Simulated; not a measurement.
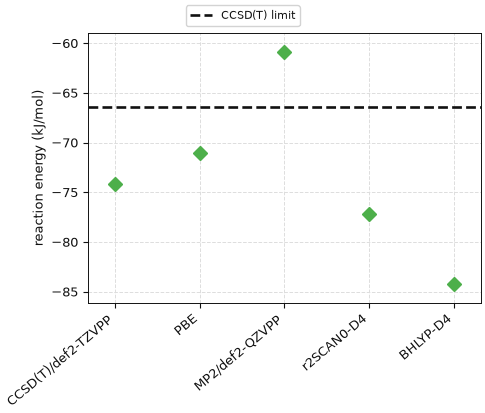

Electronic reaction energy of CH₃BClFSe (C[Se]B(F)Cl) + HF (F) → BClF₂ (FB(F)Cl) + CH₄Se (C[SeH]) (SMILES in brackets) at several levels (functionals in def2-TZVPP unless a basis is named), isolated molecules at PBE0-D4 triple-zeta geometries, minima by their frequencies, no zero-point or thermal terms. The line is frozen-core CCSD(T) at the basis limit (MP2 extrapolated from triple and quadruple zeta, plus CCSD(T) less MP2 in a smaller set). No dispersion term is added to PBE. The distance of CCSD(T)/def2-TZVPP and MP2/def2-QZVPP to the limit includes basis error. The limit lies 7.7 kJ/mol from CCSD(T)/def2-TZVPP, so the line itself is uncertain by a part of that.

**What range do the values span, the line included?**

From −84.3 kJ/mol (BHLYP-D4) to −60.8 kJ/mol (MP2/def2-QZVPP).

**What do zero-point energy and temperature add?**

Zero-point change −0.7 kJ/mol; at 298.15 K and 1 bar the CCSD(T) limit plus thermal terms gives an enthalpy of reaction of −70.9 and a free energy of −76.1 kJ/mol (harmonic PBE0-D4 modes, ideal gas).

Note: no scalar relativity up to krypton; outer-core shells are correlated without core-valence functions, which makes the correlated values less sure; one conformer of each flexible molecule.
